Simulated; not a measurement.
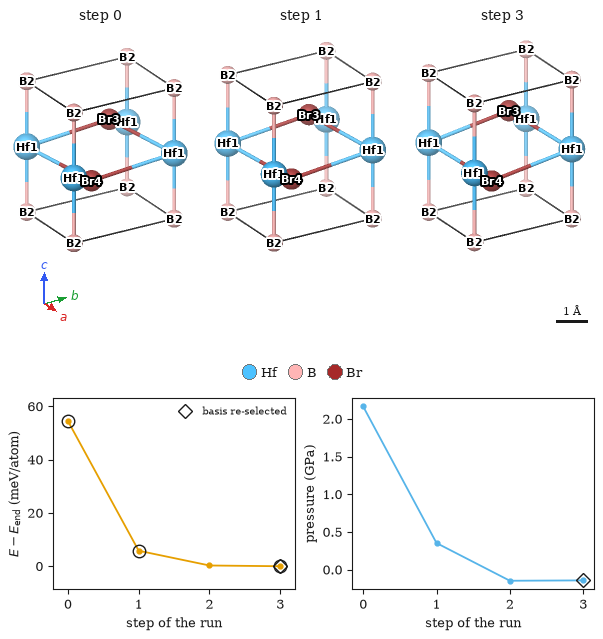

Frames of a relaxation of a crystal of HfBBr$_{2}$ (a generated structure, set up in P-3m1) (coarse preliminary run), marked on the history of the run. A ball-and-stick model of the cell of the calculation, seen slightly off an axis.

Level of theory: DFT PBE, scalar-relativistic, plane waves, PAW.

Input
```yaml
crystal:
  lattice:
    - [4.9586393421, 0.0, 0.0]
    - [-2.479319671, 4.2943076385, 0.0]
    - [0.0, 0.0, 4.4074679234]
  atoms:
    - { symbol: Hf, position: [0.0, 0.0, 0.5] }
    - { symbol: B, position: [0.0, 0.0, 0.0] }
    - { symbol: Br, position: [0.3333333333, 0.6666666667, 0.6638902885] }
    - { symbol: Br, position: [0.6666666667, 0.3333333333, 0.3361097115] }
basis:
  ecutwfc: 420
kpoints:
  mp_grid: { grid: [6, 6, 4] }
hamiltonian:
  xc: pbe
scf:
  occupations: { method: gaussian, width: 0.1 }
  lower_state_search: "off"
output:
  forces: true
  stress: true
  eigenvalues: true
relax:
  adjacent_minimum: "off"
  f_tol: 0.04
  max_steps: 70
  cell: { stress_tol: 0.4 }
```

Run as
```bash
dft run input.yaml --threads 1 --pin off --max-ram 2048MiB --backend cpu --events-out ev --progress --plain --runs-dir out
```

### Describe the path.

Over 2 accepted moves (3 points after the start) the energy falls by 54.5 meV per atom. The largest force component goes from 0.033 to 0.018 eV/Å. Pressure: 2.17 GPa at the start and −0.14 GPa at the end. At 1 point the geometry stayed and the basis and grid were re-selected for the new cell (energy shift of 0.3 meV per atom at most each time). The largest moves relative to the cell, 0.11 Å, are those of Br3 and Br4. Br3 goes along +c. Hf and B stay in place. The drawn cell changes at constant volume: a = b 4.959 → 4.812 Å (−3.0 %), c 4.407 → 4.683 Å (+6.2 %). Some distances before and after: Hf1–B2 2.204 → 2.341 Å, Hf1–Br3 2.953 → 2.914 Å. Bond angles that change, for instance: Hf1–Br3–Hf1 114.2° → 111.3°. The space group stays P-3m1 (No. 164). Cost: 9.4 s on 1 thread of Intel(R) Xeon(R) 6975P-C (Granite Rapids) (shared host), peak memory 0.46 GiB. Energy changes below include the shifts from bases selected anew. From step 0 to 1: Br atoms move most (0.02 Å), volume +1.3 %, energy −48.7 meV per atom. From step 1 to 3: Br atoms move most (0.09 Å), volume −1.3 %, energy −5.8 meV per atom.

```csv
step,"E − E(0), meV/atom","largest force component, eV/Å","pressure, GPa","volume, Å³/atom",note
0,0.00,0.0333,2.17,23.463,
1,-48.71,0.1042,0.35,23.773,
2,-54.25,0.0177,-0.15,23.474,
3,-54.53,0.0178,-0.14,23.474,"same geometry, new basis"
```
